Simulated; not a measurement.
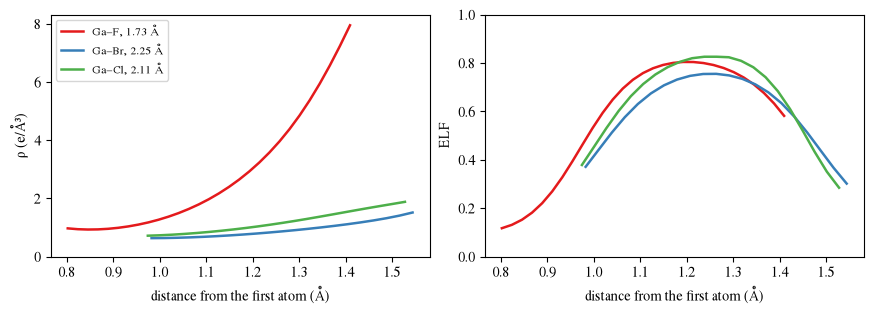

*BrClFGa (SMILES [F][Ga]([Cl])[Br]). Electron density and electron localisation function along straight lines between neighbouring atoms. The curves leave out the atomic cores.*

Geometry: PBE0-D4/def2-TZVP.

The calculation used RKS PBE0-D4/def2-TZVPP.

```xyz
4

F    -1.1687   -0.6398    1.2308
Ga   -0.0325   -0.0393    0.0653
Cl    1.9903   -0.5771    0.3101
Br   -0.7890    1.2563   -1.6062
```

Question: What can be read from the curves?

Answer: Ga–F (1.73 Å): the density is about 0.94 e/Å³ at the midpoint; the ELF peaks at about 0.80 in the valence shell of F, 0.5 Å from its nucleus, and is about 0.20 at the midpoint.
Ga–Br (2.25 Å): the density is about 0.7 e/Å³ at the midpoint; the ELF peaks at about 0.75 in the valence shell of Br, 1.0 Å from its nucleus, and is about 0.65 at the midpoint.
Ga–Cl (2.11 Å): the density is about 0.78 e/Å³ at the midpoint; the ELF peaks at about 0.85 in the valence shell of Cl, 0.9 Å from its nucleus, and is about 0.60 at the midpoint.

A run of the PBE0-D4/def2-TZVPP single point behind this (4 atoms in its input) needed 3.4 s on 2 threads (processor not recorded). The program was a development build.
